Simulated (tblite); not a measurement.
**Run report: CH₄O₂Si, geometry relaxation (part 1 of 2)**

CH₄O₂Si, computed with GFN2-xTB geometry optimisation, gas phase (tblite 0.8.0).

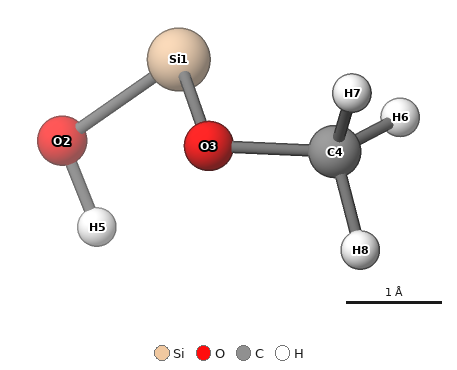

The structure as given in the input (ball-and-stick view, seen at a tilt; atoms are numbered from 1 in the order of the input). Bond lengths as drawn: C–H 1.11 to 1.12 Å, C–O 1.36 Å, H–O 0.98 Å and O–Si 1.71 to 1.72 Å.

### Input file
```
{"job": {"kind": "relax", "xc": "GFN2-xTB", "basis": "xTB"}, "charge": 0, "multiplicity": 1}
Si     1.163787    -0.746835    -0.405503
O      2.595854    -0.137459     0.336589
O     -0.127983    -0.366513     0.656412
C     -1.250435     0.044176     0.004537
H      2.393440     0.810455     0.507084
H     -1.107569     0.272722    -1.080495
H     -2.022291    -0.750757     0.089415
H     -1.677013     0.928174     0.520677
```

The first line tells a small driver script what to run in tblite; the rest is the geometry in Å.

Hardware: 1 CPU thread, shared host.

Launch command:
```bash
OMP_NUM_THREADS=1 python <driver script> task.json out
```

### What the program printed
```
step      E/eV     max force
  0    -382.63499    2.588
  1    -382.83352    1.531
  2    -382.92953    1.156
  3    -382.97710    1.176
  4    -383.07835    0.664
  5    -383.09519    0.609
  6    -383.13787    0.654
  7    -383.16469    0.716
  8    -383.19621    0.567
  9    -383.21293    0.415
 10    -383.22581    0.374
 11    -383.23417    0.360
 12    -383.24083    0.270
 13    -383.24660    0.279
 14    -383.25294    0.323
 15    -383.26158    0.329
 16    -383.27083    0.405
 17    -383.27990    0.378
 18    -383.29273    0.409
 19    -383.31240    0.349
 20    -383.32282    0.245
 21    -383.32642    0.181
 22    -383.32908    0.164
 23    -383.33130    0.144
 24    -383.33203    0.087
 25    -383.33268    0.086
 26    -383.33307    0.069
 27    -383.33370    0.059
 28    -383.33407    0.058
 29    -383.33456    0.067
 30    -383.33489    0.057
 31    -383.33522    0.043
 32    -383.33553    0.053
 33    -383.33583    0.040
 34    -383.33600    0.030
 35    -383.33606    0.022
 36    -383.33609    0.013
 37    -383.33611    0.013
 38    -383.33613    0.017
 39    -383.33615    0.016
 40    -383.33618    0.016
 41    -383.33620    0.019
 42    -383.33623    0.020
 43    -383.33626    0.019
 44    -383.33629    0.014
 45    -383.33631    0.009
 46    -383.33631    0.006
```

### Trajectory as extended XYZ (Å, eV, eV/Å), 47 frames, from step=0 to step=46
```
8
Properties=species:S:1:pos:R:3:forces:R:3 step=0 energy=-382.63499
Si    1.1638   -0.7468   -0.4055    1.1080   0.0360   1.2100
O     2.5959   -0.1375    0.3366   -2.3930   0.7040  -0.6910
O    -0.1280   -0.3665    0.6564    2.0150   0.0660  -0.9030
C    -1.2504    0.0442    0.0045   -1.8300   0.1480  -0.1220
H     2.3934    0.8105    0.5071    0.6690  -0.9370   0.2750
H    -1.1076    0.2727   -1.0805   -0.0650  -0.0800   0.7340
H    -2.0223   -0.7508    0.0894    0.2020   0.2500  -0.1960
H    -1.6770    0.9282    0.5207    0.2930  -0.1860  -0.3070
8
Properties=species:S:1:pos:R:3:forces:R:3 step=1 energy=-382.83352
Si    1.1796   -0.7463   -0.3882    0.6790  -0.3250   0.5280
O     2.5617   -0.1274    0.3267   -1.4210  -0.1250  -0.5560
O    -0.0992   -0.3656    0.6435    0.4880   0.5080  -0.9770
C    -1.2766    0.0463    0.0028   -0.0560  -0.1310   0.1420
H     2.4030    0.7971    0.5110    0.4140   0.1610   0.4940
H    -1.1085    0.2716   -1.0700   -0.1430  -0.0480   0.5190
H    -2.0194   -0.7472    0.0866   -0.0820  -0.0940  -0.0770
H    -1.6728    0.9255    0.5163    0.1200   0.0530  -0.0730
8
Properties=species:S:1:pos:R:3:forces:R:3 step=2 energy=-382.92953
Si    1.2006   -0.7537   -0.3702   -0.3280  -1.0180  -0.4380
O     2.5173   -0.1270    0.3105   -0.0070   0.3410   0.0400
O    -0.0784   -0.3534    0.6165   -0.2390   0.6400  -0.5840
C    -1.2865    0.0439    0.0055    0.5450  -0.1230   0.1830
H     2.4158    0.7964    0.5238    0.3410   0.2820   0.5450
H    -1.1121    0.2701   -1.0545   -0.1860   0.0100   0.1560
H    -2.0204   -0.7482    0.0839   -0.1570  -0.2530   0.0310
H    -1.6687    0.9259    0.5131    0.0300   0.1210   0.0670
8
Properties=species:S:1:pos:R:3:forces:R:3 step=3 energy=-382.97710
Si    1.2027   -0.7720   -0.3704   -0.3660  -1.0130  -0.4710
O     2.5014   -0.1196    0.3058    0.2260   0.2120   0.0260
O    -0.0727   -0.3400    0.5986   -0.1620   0.5180  -0.3420
C    -1.2842    0.0417    0.0089    0.3080  -0.0550   0.1150
H     2.4259    0.7986    0.5363    0.2510   0.4030   0.5530
H    -1.1161    0.2697   -1.0466   -0.2130   0.0490  -0.0410
H    -2.0227   -0.7520    0.0833   -0.0560  -0.1860   0.0740
H    -1.6665    0.9275    0.5128    0.0130   0.0730   0.0860
8
Properties=species:S:1:pos:R:3:forces:R:3 step=4 energy=-383.07835
Si    1.2026   -0.8546   -0.3801    0.0690  -0.3230   0.1120
O     2.4566   -0.0945    0.2888    0.2690   0.2600  -0.1570
O    -0.0516   -0.2879    0.5380    0.2820  -0.0110   0.1930
C    -1.2806    0.0356    0.0201   -0.3490   0.2100  -0.2420
H     2.4630    0.8180    0.5909   -0.0560  -0.2100   0.2400
H    -1.1353    0.2707   -1.0267   -0.3670   0.1490  -0.5330
H    -2.0278   -0.7660    0.0841    0.2300  -0.0140   0.2250
H    -1.6592    0.9326    0.5137   -0.0780  -0.0620   0.1620
8
Properties=species:S:1:pos:R:3:forces:R:3 step=5 energy=-383.09519
Si    1.2044   -0.8720   -0.3793    0.1740  -0.1340   0.2480
O     2.4522   -0.0869    0.2834    0.2270   0.0580  -0.2580
O    -0.0446   -0.2793    0.5301    0.1030  -0.0120   0.1050
C    -1.2838    0.0374    0.0185   -0.1700   0.1720  -0.2400
H     2.4682    0.8177    0.6031   -0.1100  -0.1550   0.2260
H    -1.1438    0.2730   -1.0308   -0.3750   0.1350  -0.4600
H    -2.0257   -0.7687    0.0875    0.2410  -0.0010   0.2250
H    -1.6592    0.9328    0.5162   -0.0910  -0.0630   0.1540
8
Properties=species:S:1:pos:R:3:forces:R:3 step=6 energy=-383.13787
Si    1.2159   -0.9208   -0.3679    0.2460   0.3170   0.5160
O     2.4463   -0.0673    0.2594    0.1980  -0.1840  -0.3450
O    -0.0268   -0.2555    0.5094   -0.3560   0.0230  -0.2600
C    -1.2926    0.0465    0.0074    0.3170   0.0250  -0.1400
H     2.4784    0.8131    0.6431   -0.2230  -0.2170   0.1150
H    -1.1785    0.2829   -1.0539   -0.3340   0.0640  -0.0940
H    -2.0128   -0.7765    0.1034    0.2380   0.0470   0.1550
H    -1.6623    0.9315    0.5278   -0.0870  -0.0760   0.0540
8
Properties=species:S:1:pos:R:3:forces:R:3 step=7 energy=-383.16469
Si    1.2256   -0.9412   -0.3523    0.2120   0.4390   0.5240
O     2.4533   -0.0574    0.2410    0.1420  -0.2950  -0.3320
O    -0.0225   -0.2448    0.4988   -0.4140   0.0840  -0.4370
C    -1.2947    0.0541   -0.0037    0.3950  -0.0590  -0.0260
H     2.4775    0.8033    0.6660   -0.2300  -0.1680   0.0920
H    -1.2054    0.2907   -1.0741   -0.2540   0.0120   0.1780
H    -1.9993   -0.7795    0.1168    0.1970   0.0690   0.0590
H    -1.6666    0.9287    0.5364   -0.0500  -0.0810  -0.0590
8
Properties=species:S:1:pos:R:3:forces:R:3 step=8 energy=-383.19621
Si    1.2404   -0.9592   -0.3233    0.0560   0.3520   0.3330
O     2.4677   -0.0484    0.2122    0.1320  -0.0870  -0.0780
O    -0.0219   -0.2308    0.4792   -0.2240   0.1780  -0.4900
C    -1.2942    0.0637   -0.0189    0.2520  -0.1220   0.1140
H     2.4712    0.7858    0.6965   -0.1850  -0.2720  -0.0400
H    -1.2450    0.3013   -1.0980   -0.1240  -0.0400   0.4220
H    -1.9774   -0.7813    0.1350    0.0930   0.0480  -0.0740
H    -1.6730    0.9228    0.5459    0.0000  -0.0560  -0.1870
8
Properties=species:S:1:pos:R:3:forces:R:3 step=9 energy=-383.21293
Si    1.2477   -0.9606   -0.3042   -0.0170   0.1430   0.1160
O     2.4788   -0.0449    0.1984    0.1240  -0.0460   0.0260
O    -0.0244   -0.2224    0.4636    0.0500   0.2310  -0.3410
C    -1.2917    0.0666   -0.0244    0.0260  -0.0860   0.1300
H     2.4641    0.7716    0.7088   -0.1240  -0.1620  -0.0220
H    -1.2656    0.3057   -1.1029   -0.0600  -0.0440   0.3880
H    -1.9650   -0.7807    0.1423   -0.0030  -0.0310  -0.1080
H    -1.6762    0.9188    0.5470    0.0050  -0.0040  -0.1890
8
Properties=species:S:1:pos:R:3:forces:R:3 step=10 energy=-383.22581
Si    1.2548   -0.9693   -0.2863   -0.0610   0.0160  -0.0400
O     2.4838   -0.0403    0.1843    0.1550   0.0940   0.2000
O    -0.0208   -0.2048    0.4373    0.2730   0.2180  -0.1330
C    -1.2907    0.0672   -0.0259   -0.1500  -0.0330   0.0980
H     2.4604    0.7591    0.7259   -0.0930  -0.2140  -0.1210
H    -1.2867    0.3089   -1.0981   -0.0400  -0.0210   0.1810
H    -1.9550   -0.7828    0.1468   -0.0570  -0.1150  -0.0770
H    -1.6779    0.9159    0.5446   -0.0270   0.0560  -0.1080
8
Properties=species:S:1:pos:R:3:forces:R:3 step=11 energy=-383.23417
Si    1.2583   -0.9722   -0.2753    0.0240  -0.0840  -0.1510
O     2.4896   -0.0373    0.1798    0.1240  -0.0830   0.1250
O    -0.0145   -0.1894    0.4172    0.2630   0.2440   0.0360
C    -1.2916    0.0662   -0.0241   -0.1730   0.0060   0.0640
H     2.4557    0.7474    0.7329   -0.0730  -0.0080  -0.0160
H    -1.2999    0.3100   -1.0896   -0.0460   0.0020  -0.0380
H    -1.9503   -0.7862    0.1474   -0.0580  -0.1650  -0.0160
H    -1.6795    0.9154    0.5404   -0.0610   0.0880  -0.0040
8
Properties=species:S:1:pos:R:3:forces:R:3 step=12 energy=-383.24083
Si    1.2662   -0.9879   -0.2622    0.0410   0.0200  -0.1380
O     2.4946   -0.0323    0.1695    0.0680  -0.0670   0.2250
O    -0.0014   -0.1620    0.3887    0.1720   0.1970   0.0680
C    -1.2951    0.0666   -0.0232   -0.0810   0.0130   0.0120
H     2.4524    0.7347    0.7512   -0.0700  -0.0910  -0.1360
H    -1.3233    0.3133   -1.0853   -0.0510  -0.0050  -0.1440
H    -1.9430   -0.7943    0.1515    0.0080  -0.1440   0.0360
H    -1.6827    0.9159    0.5385   -0.0860   0.0770   0.0770
8
Properties=species:S:1:pos:R:3:forces:R:3 step=13 energy=-383.24660
Si    1.2712   -0.9903   -0.2567    0.0620   0.0150  -0.1560
O     2.5033   -0.0336    0.1702    0.0180  -0.2570   0.1070
O     0.0088   -0.1421    0.3737   -0.0100   0.1950   0.0700
C    -1.2983    0.0662   -0.0212    0.0400   0.0410  -0.0370
H     2.4455    0.7234    0.7552   -0.0560   0.0990  -0.0130
H    -1.3369    0.3145   -1.0828   -0.0520  -0.0220  -0.1590
H    -1.9389   -0.8021    0.1533    0.0860  -0.0910   0.0760
H    -1.6869    0.9179    0.5370   -0.0880   0.0220   0.1120
8
Properties=species:S:1:pos:R:3:forces:R:3 step=14 energy=-383.25294
Si    1.2771   -0.9920   -0.2541   -0.0040   0.0510  -0.1360
O     2.5143   -0.0398    0.1732   -0.0410  -0.3100   0.0800
O     0.0188   -0.1183    0.3607   -0.1220   0.1420   0.0060
C    -1.3010    0.0673   -0.0205    0.1220   0.0580  -0.0700
H     2.4364    0.7130    0.7588   -0.0310   0.1660   0.0230
H    -1.3524    0.3154   -1.0841   -0.0400  -0.0500  -0.0880
H    -1.9323   -0.8116    0.1569    0.1850   0.0090   0.0910
H    -1.6932    0.9200    0.5378   -0.0700  -0.0660   0.0950
8
Properties=species:S:1:pos:R:3:forces:R:3 step=15 energy=-383.26158
Si    1.2802   -0.9846   -0.2606   -0.1010   0.0390  -0.1130
O     2.5286   -0.0569    0.1867   -0.1080  -0.2910   0.0540
O     0.0274   -0.0928    0.3551   -0.1940   0.0770  -0.0780
C    -1.3027    0.0691   -0.0197    0.1700   0.0700  -0.0750
H     2.4234    0.7057    0.7537    0.0120   0.2100   0.0690
H    -1.3633    0.3135   -1.0868   -0.0270  -0.0640   0.0100
H    -1.9236   -0.8220    0.1605    0.2870   0.1310   0.0950
H    -1.7022    0.9219    0.5398   -0.0400  -0.1710   0.0370
8
Properties=species:S:1:pos:R:3:forces:R:3 step=16 energy=-383.27083
Si    1.2786   -0.9728   -0.2758   -0.1720   0.0550  -0.0480
O     2.5398   -0.0808    0.2078   -0.2090  -0.1260   0.0950
O     0.0323   -0.0697    0.3554   -0.1440  -0.0070  -0.1620
C    -1.3022    0.0719   -0.0192    0.1570   0.0630  -0.0610
H     2.4112    0.7048    0.7431    0.0720   0.0890   0.0260
H    -1.3681    0.3089   -1.0896   -0.0230  -0.0520   0.0840
H    -1.9121   -0.8296    0.1642    0.3370   0.2040   0.0930
H    -1.7116    0.9213    0.5427   -0.0170  -0.2280  -0.0280
8
Properties=species:S:1:pos:R:3:forces:R:3 step=17 energy=-383.27990
Si    1.2734   -0.9621   -0.2927   -0.1980   0.0920   0.0370
O     2.5433   -0.1041    0.2306   -0.2860   0.0740   0.1340
O     0.0353   -0.0496    0.3541   -0.0180  -0.0760  -0.2080
C    -1.2995    0.0753   -0.0193    0.1050   0.0430  -0.0430
H     2.4031    0.7068    0.7328    0.1210  -0.0980  -0.0380
H    -1.3708    0.3035   -1.0908   -0.0310  -0.0150   0.0860
H    -1.8968   -0.8330    0.1687    0.3170   0.1840   0.0910
H    -1.7202    0.9172    0.5452   -0.0100  -0.2030  -0.0590
8
Properties=species:S:1:pos:R:3:forces:R:3 step=18 energy=-383.29273
Si    1.2676   -0.9572   -0.3050   -0.2240   0.1440   0.1090
O     2.5408   -0.1265    0.2528   -0.2920   0.2390   0.1570
O     0.0426   -0.0177    0.3366    0.1190  -0.1370  -0.2160
C    -1.2949    0.0811   -0.0216    0.0390   0.0060  -0.0290
H     2.3970    0.7031    0.7306    0.1470  -0.2600  -0.0930
H    -1.3855    0.2991   -1.0919   -0.0350   0.0260   0.0370
H    -1.8684   -0.8360    0.1792    0.2480   0.0870   0.0830
H    -1.7315    0.9081    0.5480   -0.0030  -0.1040  -0.0480
8
Properties=species:S:1:pos:R:3:forces:R:3 step=19 energy=-383.31240
Si    1.2595   -0.9589   -0.3107   -0.2560   0.1940   0.1380
O     2.5310   -0.1527    0.2788   -0.1640   0.2690   0.1360
O     0.0606    0.0429    0.2866    0.1610  -0.1700  -0.1870
C    -1.2866    0.0919   -0.0287   -0.0420  -0.0520  -0.0170
H     2.3907    0.6863    0.7416    0.1350  -0.2790  -0.0950
H    -1.4261    0.2958   -1.0944   -0.0190   0.0470  -0.0150
H    -1.8107   -0.8414    0.2028    0.1470  -0.0760   0.0420
H    -1.7507    0.8901    0.5527    0.0370   0.0660  -0.0020
8
Properties=species:S:1:pos:R:3:forces:R:3 step=20 energy=-383.32282
Si    1.2506   -0.9603   -0.3073   -0.1960   0.1250   0.0760
O     2.5212   -0.1653    0.2930   -0.0080   0.0990   0.0560
O     0.0746    0.0831    0.2432    0.0190  -0.0850  -0.1160
C    -1.2808    0.0987   -0.0350   -0.0860  -0.0570  -0.0040
H     2.3894    0.6702    0.7540    0.0930  -0.0880  -0.0090
H    -1.4588    0.2955   -1.0962    0.0000   0.0250  -0.0180
H    -1.7657   -0.8459    0.2211    0.0820  -0.1620  -0.0060
H    -1.7627    0.8779    0.5560    0.0960   0.1420   0.0220
8
Properties=species:S:1:pos:R:3:forces:R:3 step=21 energy=-383.32642
Si    1.2439   -0.9597   -0.3036   -0.0890   0.0530   0.0300
O     2.5170   -0.1699    0.2987    0.0330  -0.0240  -0.0040
O     0.0804    0.1010    0.2201   -0.1060  -0.0020  -0.0510
C    -1.2794    0.1007   -0.0377   -0.0840  -0.0360   0.0030
H     2.3903    0.6621    0.7610    0.0730   0.0330   0.0440
H    -1.4744    0.2958   -1.0961   -0.0030   0.0030  -0.0200
H    -1.7440   -0.8507    0.2291    0.0540  -0.1570  -0.0270
H    -1.7661    0.8747    0.5574    0.1230   0.1300   0.0260
8
Properties=species:S:1:pos:R:3:forces:R:3 step=22 energy=-383.32908
Si    1.2384   -0.9603   -0.2988   -0.0090   0.0210   0.0060
O     2.5143   -0.1715    0.3006    0.0410  -0.0930  -0.0300
O     0.0826    0.1139    0.2012   -0.1590   0.0400   0.0000
C    -1.2805    0.1012   -0.0394   -0.0640  -0.0170  -0.0050
H     2.3931    0.6564    0.7686    0.0600   0.0890   0.0590
H    -1.4864    0.2964   -1.0959   -0.0200  -0.0220  -0.0160
H    -1.7284   -0.8573    0.2339    0.0320  -0.1010  -0.0410
H    -1.7654    0.8752    0.5585    0.1190   0.0850   0.0260
8
Properties=species:S:1:pos:R:3:forces:R:3 step=23 energy=-383.33130
Si    1.2327   -0.9600   -0.2941    0.0650  -0.0130  -0.0150
O     2.5117   -0.1715    0.3004    0.0290  -0.0950  -0.0200
O     0.0800    0.1196    0.1887   -0.1090   0.0800   0.0500
C    -1.2835    0.1003   -0.0406   -0.0500   0.0070  -0.0080
H     2.3986    0.6542    0.7750    0.0530   0.0770   0.0390
H    -1.4934    0.2967   -1.0959   -0.0540  -0.0370  -0.0240
H    -1.7181   -0.8641    0.2354   -0.0130  -0.0400  -0.0410
H    -1.7603    0.8786    0.5597    0.0780   0.0210   0.0190
8
Properties=species:S:1:pos:R:3:forces:R:3 step=24 energy=-383.33203
Si    1.2313   -0.9608   -0.2913    0.0230   0.0570   0.0130
O     2.5131   -0.1752    0.3023   -0.0060  -0.0360   0.0180
O     0.0804    0.1335    0.1763   -0.0830  -0.0100   0.0250
C    -1.2868    0.1007   -0.0417    0.0170  -0.0050  -0.0220
H     2.4005    0.6504    0.7809    0.0630   0.0130  -0.0090
H    -1.5045    0.2963   -1.0968   -0.0570  -0.0550   0.0160
H    -1.7079   -0.8718    0.2377   -0.0030   0.0700  -0.0510
H    -1.7583    0.8808    0.5613    0.0460  -0.0330   0.0110
```

Run time: the GFN2-xTB geometry optimisation behind this (8 atoms in its input) took 1.4 s on one thread of Arm Neoverse N1. The machine was shared with other jobs.
